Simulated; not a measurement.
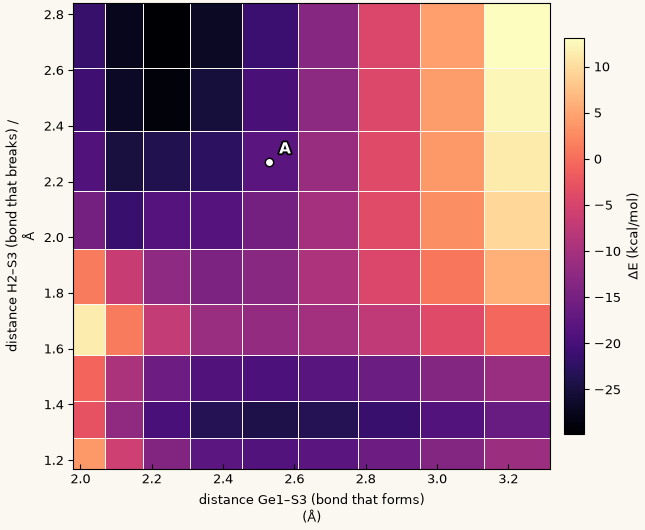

The reacting system GeH₄S (fragments GeH₂ + H₂S where the first distance is long, GeH₂S + H₂ where the second is long). Coordinates scanned: (1) distance Ge1–S3 (bond that forms); (2) distance H2–S3 (bond that breaks). Relaxed at each point: all other coordinates. Grid: 9 × 9 points. Points are written as (first, second). All energies are given in kcal/mol relative to a guessed transition structure relaxed with its forming and breaking bonds held. Energies and slopes of some neighbouring points disagree (a jump in structure or state, or too coarse a mesh). The reference is spin-restricted, so regions where a bond is pulled apart into radicals lie too high. Level of theory: RKS PBE0-D4/def2-TZVP.

In the figure: one coloured cell a grid point, the point A.

### Is A at rest? If not, where is it pushed?

A, at (2.530 Å, 2.271 Å), is not a stationary point. The computed force is 36 kcal/mol for each Å towards smaller values of the first coordinate and 11 kcal/mol for each Å towards larger values of the second coordinate.

The run behind this (6 atoms in its input) needed 25 min of wall time on one thread of Intel Xeon Platinum 8175M (Skylake/Cascade Lake). Command: `dft run input.yaml --threads 1 --pin off --max-ram 2560MiB --backend cpu --events-out ev --progress --plain --runs-dir out`. The host was shared, so the time is rough. The program was a development build.
